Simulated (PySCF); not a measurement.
**Run report: OF2, property calculation**

System: OF2 (oxygen difluoride).
Method: CCSD/3-21G, RHF (PySCF 2.14.0).

The geometry comes from this level: PBE0-D4/def2-TZVP.

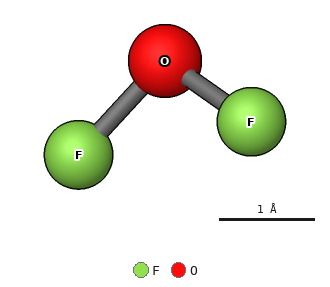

Fig. 1: The structure (ball-and-stick view, seen at an oblique angle).

The input (input.py):
```python
import numpy
from pyscf import gto, scf, cc, lo

mol = gto.M(
    atom='''
F      1.801457    -0.642431     0.922697
O      0.000983     1.065635     0.117239
F     -1.802440    -0.423223    -1.039935
''',
    verbose=3,
    unit='bohr',
    spin=0,
    basis='3-21g',
    max_memory=1860,
)

mf = scf.RHF(mol)
mf.conv_tol = 1e-10
mf.kernel()
if not mf.converged:
    mf = mf.newton().run(mf.mo_coeff, mf.mo_occ)

mycc = cc.CCSD(mf)
mycc.kernel()
etot = mycc.e_tot
print(f'total energy: {etot:.8f} hartree')
mf.analyze()
quad = mf.quad_moment()
occ = mf.mo_coeff[:, mf.mo_occ > 0]
iaos = lo.vec_lowdin(lo.iao.iao(mol, occ), mf.get_ovlp())
c = iaos.T @ mf.get_ovlp() @ occ
pop_iao, q_iao = scf.hf.mulliken_pop(lo.iao.reference_mol(mol), (c * mf.mo_occ[mf.mo_occ > 0]) @ c.T, numpy.eye(c.shape[0]), verbose=0)
print('IAO charges', numpy.round(q_iao, 4))
dm_corr = mycc.make_rdm1(ao_repr=True)
dip_corr = mf.dip_moment(mol, dm_corr)
```

Launched with:
```bash
OMP_NUM_THREADS=1 python input.py
```

Log:
```
converged SCF energy = -272.007253308255
E(CCSD) = -272.3903538818146  E_corr = -0.3831005735594113
total energy: -272.39035388 hartree
**** MO energy ****
MO #1   energy= -26.2701330879254  occ= 2
MO #2   energy= -26.2700729206698  occ= 2
MO #3   energy= -20.7151392980268  occ= 2
MO #4   energy= -1.76308887736778  occ= 2
MO #5   energy= -1.62807652309688  occ= 2
MO #6   energy= -1.26118989708074  occ= 2
MO #7   energy= -0.814885212493059 occ= 2
MO #8   energy= -0.791681990037927 occ= 2
MO #9   energy= -0.784642795299421 occ= 2
MO #10  energy= -0.709359384458311 occ= 2
MO #11  energy= -0.661364603413384 occ= 2
MO #12  energy= -0.627368913548519 occ= 2
MO #13  energy= -0.561578545523    occ= 2
MO #14  energy= 0.166844977257699  occ= 0
MO #15  energy= 0.21902302636934   occ= 0
MO #16  energy= 1.63088941189337   occ= 0
MO #17  energy= 1.71700534537498   occ= 0
MO #18  energy= 1.77084877199266   occ= 0
MO #19  energy= 2.09568609148875   occ= 0
MO #20  energy= 2.16363467862847   occ= 0
MO #21  energy= 2.23402452322524   occ= 0
MO #22  energy= 2.30463751044258   occ= 0
MO #23  energy= 2.36579758234002   occ= 0
MO #24  energy= 2.45333978751972   occ= 0
MO #25  energy= 2.7050217617147    occ= 0
MO #26  energy= 3.60844326113024   occ= 0
MO #27  energy= 3.91669634210218   occ= 0
 ** Mulliken atomic charges  **
charge of    0F =     -0.07241
charge of    1O =      0.14483
charge of    2F =     -0.07242
Dipole moment(X, Y, Z, Debye):  0.00022,  0.22303,  0.02454
Traceless quadrupole moment (Debye*A):

IAO charges [-0.0814  0.1629 -0.0814]
Dipole moment(X, Y, Z, Debye):  0.00012,  0.11906,  0.01311
```

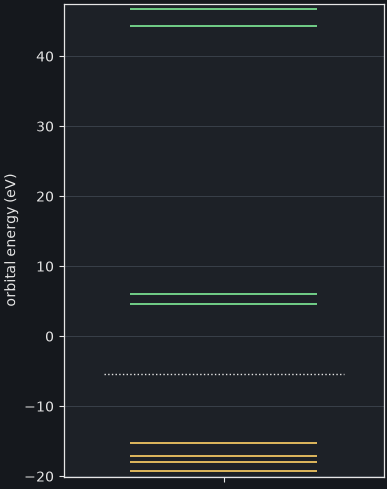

Fig. 2: Orbital energies near the frontier (SCF reference); the dotted line parts filled from empty levels, and levels within 0.02 eV of each other stand side by side. Highest filled −15.28 eV, lowest empty 4.54 eV, 19.82 eV apart.

Results in brief:

| quantity | value |
| --- | --- |
| outcome | converged |
| total energy | −272.390354 hartree |
| SCF energy | −272.007253 hartree |
| correlation energy | −0.383101 hartree |
| basis functions | 27 |
| T1 diagnostic | 0.011 |
| HOMO of the SCF reference | −15.28 eV |
| LUMO of the SCF reference | 4.54 eV |
| hardware | 1 thread of Arm Neoverse V2, 24 GiB of memory available, shared host |
| wall time | 1.1 s |
| peak memory | 0.13 GiB |
